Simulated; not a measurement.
# F2H4W: molecular dynamics

Purpose: to follow the molecule's vibrations and see whether its bonds hold. The start is relaxed first. Runs: 150 steps of 0.5 fs under a Nosé-Hoover thermostat, set from 1000 K to 2000 K by a schedule; 150 steps of 0.25 fs under a Langevin thermostat at 2000 K.

Method: RKS PBE-D4/def2-SVP.

### Step 1. The structure to begin with

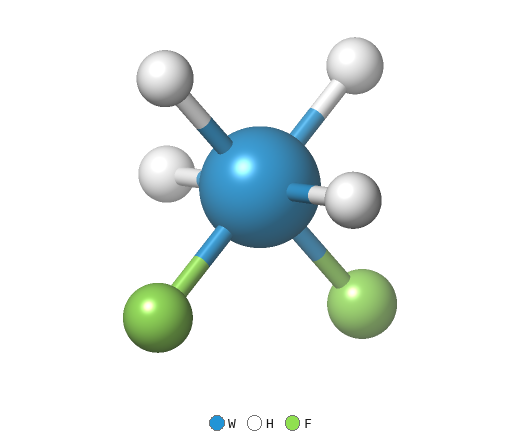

The starting structure, seen from a chosen angle (tungsten blue, hydrogen white, fluorine green).

Structure file:

```xyz
7

W     0.0000    0.0000    0.0000
H     0.0000    0.0000    1.7200
H     1.7200    0.0000    0.0000
H     0.0000    1.7200    0.0000
H    -1.7200    0.0000    0.0000
F     0.0000   -1.8500    0.0000
F     0.0000    0.0000   -1.8500
```

### Step 2. Preparing the start

input.yaml

```yaml
crystal:
  periodic: [false, false, false]
  atoms:
    - { symbol: W, position_ang: [0.0, 0.0, 0.0] }
    - { symbol: H, position_ang: [0.0, 0.0, 1.72] }
    - { symbol: H, position_ang: [1.72, 0.0, 0.0] }
    - { symbol: H, position_ang: [0.0, 1.72, 0.0] }
    - { symbol: H, position_ang: [-1.72, 0.0, 0.0] }
    - { symbol: F, position_ang: [0.0, -1.85, 0.0] }
    - { symbol: F, position_ang: [0.0, 0.0, -1.85] }
basis:
  gaussian: { orbitals: def2-SVP }
hamiltonian:
  xc: pbe
  dispersion: d4
relax:
  f_tol: 0.02
  max_steps: 40
```

Run with:

```sh
dft run input.yaml --threads 1 --pin off --max-ram 2048MiB --backend cpu --events-out ev --progress --plain --runs-dir out
```

What it wrote, shortened:

```text
Warning: RAYON_NUM_THREADS=1 ignored (pool sized by the plan → 1); use --threads N
[...]
Functional definition: PBE
[...]
835 factors; their error is unknown
[...]
mean field -7312.65545423 eV, -268.7351312472 hartree, gradient 1.5e-5 eV, S^2 0.000000; 10 other end points of the search recorded, 0 dependent functions left out
[...]
reference -7312.65551945 eV, -268.7351336438 hartree; 18, 18 occupied and 62, 62 virtual orbitals, 835 factors
relax step   1: F+E_penalty+E_count = -7312.76790504 eV  Δ(F+E_penalty+E_count) = +0.000e0 eV  max|allowed force component| = 3.354e0 eV/Å  Δτ_max = 0.0000 Å  (337 SCF iters, accepted)
[...]
relax step   3: F+E_penalty+E_count = -7315.37480258 eV  Δ(F+E_penalty+E_count) = -1.107e0 eV  max|allowed force component| = 1.971e0 eV/Å  Δτ_max = 0.1951 Å  (36 SCF iters, accepted)
[...]
relax step   5: F+E_penalty+E_count = -7316.57237484 eV  Δ(F+E_penalty+E_count) = -3.657e-1 eV  max|allowed force component| = 5.956e-1 eV/Å  Δτ_max = 0.1463 Å  (38 SCF iters, accepted)
[...]
relax step   7: F+E_penalty+E_count = -7316.64049179 eV  Δ(F+E_penalty+E_count) = -6.812e-2 eV  max|allowed force component| = 1.038e-1 eV/Å  Δτ_max = 0.0559 Å  (31 SCF iters, accepted)
[...]
relax step   9: F+E_penalty+E_count = -7316.64503562 eV  Δ(F+E_penalty+E_count) = -8.715e-4 eV  max|allowed force component| = 6.596e-2 eV/Å  Δτ_max = 0.0156 Å  (33 SCF iters, accepted)
[...]
relax step  10: F+E_penalty+E_count = -7316.64546251 eV  Δ(F+E_penalty+E_count) = -4.269e-4 eV  max|allowed force component| = 9.813e-3 eV/Å  Δτ_max = 0.0087 Å  (33 SCF iters, accepted)
835 factors; their error is unknown
[...]
mean field -7316.53478608 eV, -268.8776940630 hartree, gradient 1.2e-5 eV, S^2 0.000000; 1 other end points of the search recorded, 0 dependent functions left out
[...]
reference -7316.53484800 eV, -268.8776963384 hartree; 18, 18 occupied and 62, 62 virtual orbitals, 835 factors
Total energy: -7316.64552443 eV, -268.8817636224 hartree
Atom 0 at    -0.000000    -0.351180    -0.351180 Å, force     0.000000    -0.009813    -0.009813 eV/Å
Atom 1 at     0.000000     0.042301     1.288241 Å, force    -0.000000     0.002388     0.006611 eV/Å
Atom 2 at     1.423271     0.275877     0.275877 Å, force    -0.003815    -0.000576    -0.000576 eV/Å
Atom 3 at    -0.000000     1.288241     0.042301 Å, force    -0.000000     0.006611     0.002388 eV/Å
Atom 4 at    -1.423271     0.275877     0.275877 Å, force     0.003815    -0.000576    -0.000576 eV/Å
Atom 5 at     0.000000    -2.082129     0.421014 Å, force    -0.000000     0.004976    -0.003011 eV/Å
Atom 6 at     0.000000     0.421014    -2.082129 Å, force    -0.000000    -0.003011     0.004976 eV/Å
Dipole moment:    -0.000000    -0.229954    -0.229954 e Å
```

Wall time 32 s (1 thread of Arm Neoverse V2, shared host); peak memory 0.15 GiB.

Relaxation path:

| step | energy from step 1 (eV) | largest force component (eV/Å) |
| --- | --- | --- |
| 1 | 0.0000 | 3.3540 |
| 2 | -1.4995 | 1.1969 |
| 3 | -2.6069 | 1.9707 |
| 4 | -3.4388 | 1.5591 |
| 5 | -3.8045 | 0.5956 |
| 6x | -3.7916 | 1.3926 |
| 7 | -3.8726 | 0.1038 |
| 8 | -3.8763 | 0.0540 |
| 9 | -3.8771 | 0.0660 |
| 10 | -3.8776 | 0.0098 |

Step 1 is the start. 1 step was tried and not accepted (marked x).

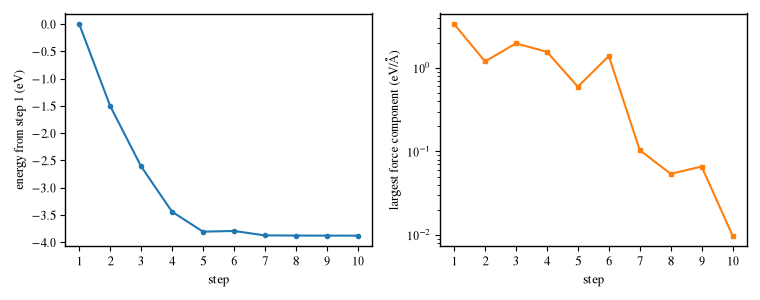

How energy and force went from step to step.

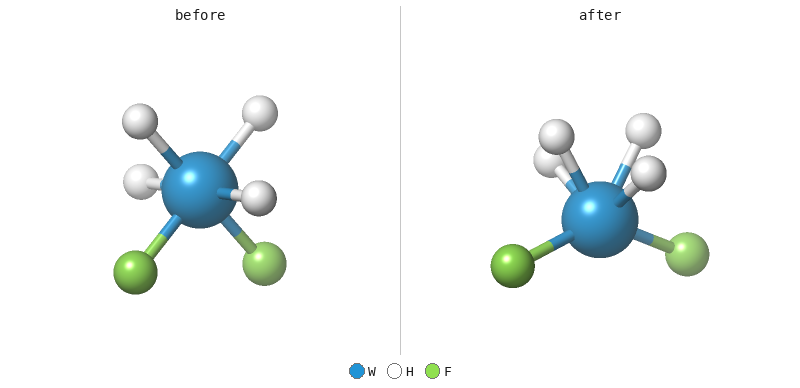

The structure before (left) and after (right), drawn at the same scale.

After: Bond lengths: W1–H2 1.686 Å, W1–H3 1.677 Å, W1–H4 1.686 Å, W1–H5 1.677 Å, W1–F6 1.895 Å, W1–F7 1.895 Å. Angles (14 of 15 angles, heavy atoms first): F6–W1–F7 138.1°, H2–W1–F6 79.5°, H2–W1–F7 142.5°, H3–W1–F6 100.9°, H3–W1–F7 100.9°, H4–W1–F6 142.5°, H4–W1–F7 79.5°, H5–W1–F6 100.9°, H5–W1–F7 100.9°, H2–W1–H3 63.2°, H2–W1–H4 63.0°, H2–W1–H5 63.2°, H3–W1–H4 63.2°, H3–W1–H5 116.1°.

### Step 3. Run 1

150 steps of 0.5 fs under a Nosé-Hoover thermostat, set from 1000 K to 2000 K by a schedule, from the relaxed start.

input.yaml

```yaml
crystal:
  periodic: [false, false, false]
  atoms:
    - { symbol: W, position_ang: [0.0, -0.35118, -0.35118] }
    - { symbol: H, position_ang: [0.0, 0.042301, 1.288241] }
    - { symbol: H, position_ang: [1.423271, 0.275877, 0.275877] }
    - { symbol: H, position_ang: [0.0, 1.288241, 0.042301] }
    - { symbol: H, position_ang: [-1.423271, 0.275877, 0.275877] }
    - { symbol: F, position_ang: [0.0, -2.082129, 0.421014] }
    - { symbol: F, position_ang: [0.0, 0.421014, -2.082129] }
basis:
  gaussian: { orbitals: def2-SVP }
hamiltonian:
  xc: pbe
  dispersion: d4
md:
  timestep: 0.5
  n_steps: 150
  ensemble: nvt_nose_hoover
  temperature: 1000.0
  initial_velocities: maxwell_boltzmann
  seed: 21692
  temperature_schedule:
    - { n_steps: 37, end_temperature: 1000.0 }
    - { n_steps: 113, end_temperature: 2000.0 }
```

Run with:

```sh
dft run input.yaml --threads 1 --pin off --max-ram 2048MiB --backend cpu --events-out ev --progress --plain --runs-dir out
```

What it wrote, shortened:

```text
Warning: RAYON_NUM_THREADS=1 ignored (pool sized by the plan → 1); use --threads N
[...]
Functional definition: PBE
[...]
835 factors; their error is unknown
[...]
mean field -7316.53478610 eV, -268.8776940638 hartree, gradient 2.5e-5 eV, S^2 0.000000; 0 other end points of the search recorded, 0 dependent functions left out
[...]
reference -7316.53484802 eV, -268.8776963392 hartree; 18, 18 occupied and 62, 62 virtual orbitals, 835 factors
md step     0: t =     0.00 fs  T =  1000.0 K (target 1000.0 K)  F+E_penalty+E_count = -7316.64546253 eV  E_kin = 0.646300 eV  conserved = -7315.99916254 eV  (30 SCF iters)
[...]
md step    19: t =     9.50 fs  T =   360.0 K (target 1000.0 K)  F+E_penalty+E_count = -7316.23004913 eV  E_kin = 0.232694 eV  conserved = -7315.99804387 eV  (33 SCF iters, 11 dispersion substeps)
[...]
md step    38: t =    19.00 fs  T =   632.2 K (target 1004.4 K)  F+E_penalty+E_count = -7316.40181589 eV  E_kin = 0.408564 eV  conserved = -7315.99812647 eV  (32 SCF iters, 11 dispersion substeps)
[...]
md step    57: t =    28.50 fs  T =   403.2 K (target 1172.6 K)  F+E_penalty+E_count = -7316.24695037 eV  E_kin = 0.260584 eV  conserved = -7315.99788691 eV  (34 SCF iters, 13 dispersion substeps)
[...]
md step    74: t =    37.00 fs  T =   424.8 K (target 1323.0 K)  F+E_penalty+E_count = -7316.25256705 eV  E_kin = 0.274561 eV  conserved = -7315.99778588 eV  (33 SCF iters, 13 dispersion substeps)
md step    75: t =    37.50 fs  T =   458.2 K (target 1331.9 K)  F+E_penalty+E_count = -7316.27377206 eV  E_kin = 0.296117 eV  conserved = -7315.99796130 eV  (33 SCF iters, 13 dispersion substeps)
```

### Step 4. The log goes on: dynamics from the start

The log, continued, shortened:

```text
md step    76: t =    38.00 fs  T =   501.9 K (target 1340.7 K)  F+E_penalty+E_count = -7316.30165503 eV  E_kin = 0.324357 eV  conserved = -7315.99818816 eV  (33 SCF iters, 13 dispersion substeps)
[...]
md step    94: t =    47.00 fs  T =   602.2 K (target 1500.0 K)  F+E_penalty+E_count = -7316.35099703 eV  E_kin = 0.389214 eV  conserved = -7315.99836864 eV  (33 SCF iters, 13 dispersion substeps)
[...]
md step   112: t =    56.00 fs  T =   786.7 K (target 1659.3 K)  F+E_penalty+E_count = -7316.45176350 eV  E_kin = 0.508457 eV  conserved = -7315.99879218 eV  (32 SCF iters, 13 dispersion substeps)
[...]
md step   130: t =    65.00 fs  T =   657.4 K (target 1818.6 K)  F+E_penalty+E_count = -7316.33839376 eV  E_kin = 0.424845 eV  conserved = -7315.99858009 eV  (33 SCF iters, 15 dispersion substeps)
[...]
md step   150: t =    75.00 fs  T =   656.5 K (target 1995.6 K)  F+E_penalty+E_count = -7316.30590202 eV  E_kin = 0.424328 eV  conserved = -7315.99847674 eV  (29 SCF iters, 15 dispersion substeps)
Total energy: -7316.30596394 eV, -268.8692850045 hartree
Atom 0 at     0.036717    -0.316942    -0.318393 Å, force     0.844187     0.686759     0.321839 eV/Å
Atom 1 at    -0.222185    -0.054860     1.390710 Å, force    -0.251795     0.431564    -0.541342 eV/Å
Atom 2 at     1.117235     0.410932     0.869393 Å, force    -0.062097    -0.525790    -0.796783 eV/Å
Atom 3 at    -0.500990     1.332840    -0.059666 Å, force     0.136295    -0.535263     0.160019 eV/Å
Atom 4 at    -1.410346    -0.014820     0.381022 Å, force    -0.645734    -0.334192     0.038666 eV/Å
Atom 5 at    -0.152414    -2.121499     0.144586 Å, force    -0.057961     0.001797     0.306225 eV/Å
Atom 6 at    -0.148956     0.140124    -2.160067 Å, force     0.037105     0.275125     0.511377 eV/Å
Dipole moment:     0.196693    -0.140906    -0.048978 e Å
```

It took 5.3 min on 1 thread of Arm Neoverse V2, shared host; peak memory 0.14 GiB.

### Step 5. What the atoms did

The trajectory, every 6 steps (energies from step 0):

| time (fs) | T (K) | potential energy change (meV/atom) | conserved energy change (meV/atom) |
| --- | --- | --- | --- |
| 0.0 | 1000 | 0.0 | 0.00 |
| 3.0 | 738 | 24.4 | 0.16 |
| 6.0 | 540 | 42.7 | 0.11 |
| 9.0 | 386 | 57.0 | 0.14 |
| 12.0 | 368 | 58.7 | 0.19 |
| 15.0 | 652 | 32.5 | 0.06 |
| 18.0 | 685 | 29.8 | 0.09 |
| 21.0 | 607 | 37.3 | 0.14 |
| 24.0 | 613 | 37.0 | 0.06 |
| 27.0 | 417 | 55.5 | 0.18 |
| 30.0 | 479 | 50.0 | 0.13 |
| 33.0 | 571 | 42.0 | 0.04 |
| 36.0 | 404 | 57.9 | 0.21 |
| 39.0 | 598 | 40.4 | 0.08 |
| 42.0 | 680 | 33.6 | 0.08 |
| 45.0 | 571 | 44.5 | 0.16 |
| 48.0 | 621 | 40.6 | 0.08 |
| 51.0 | 517 | 51.1 | 0.14 |
| 54.0 | 556 | 48.4 | 0.19 |
| 57.0 | 857 | 21.6 | 0.03 |
| 60.0 | 753 | 32.9 | 0.14 |
| 63.0 | 648 | 43.9 | 0.15 |
| 66.0 | 630 | 46.9 | 0.08 |
| 69.0 | 452 | 64.6 | 0.22 |
| 72.0 | 640 | 48.3 | 0.08 |
| 75.0 | 657 | 48.5 | 0.10 |

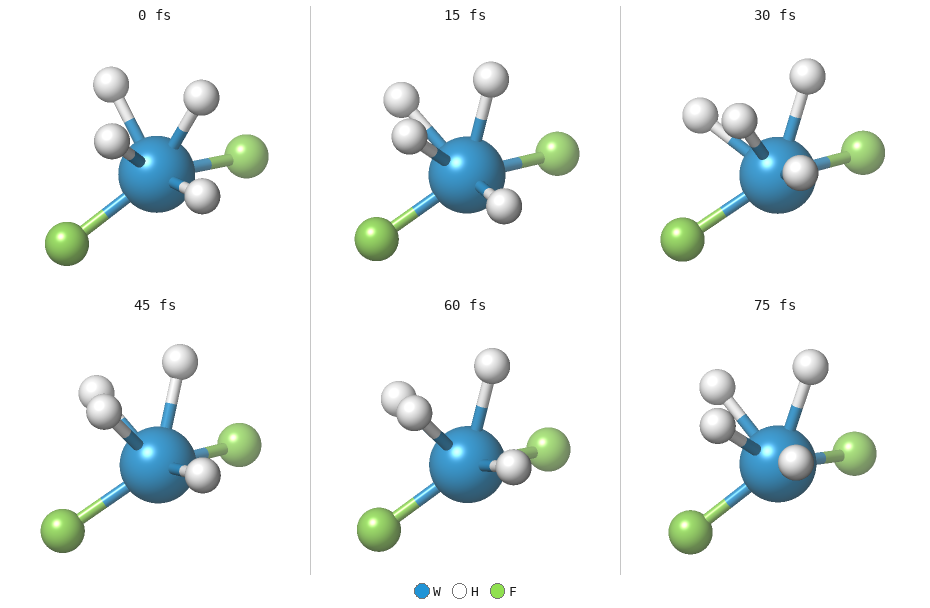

Six frames of the run, seen from a free direction. Sticks join atoms within a bonding distance in each frame.

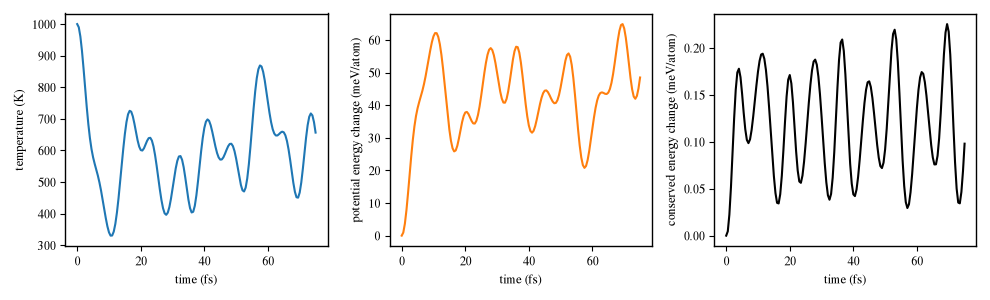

Time series of the run, each on its own scale.

[end of part 1 of 2]
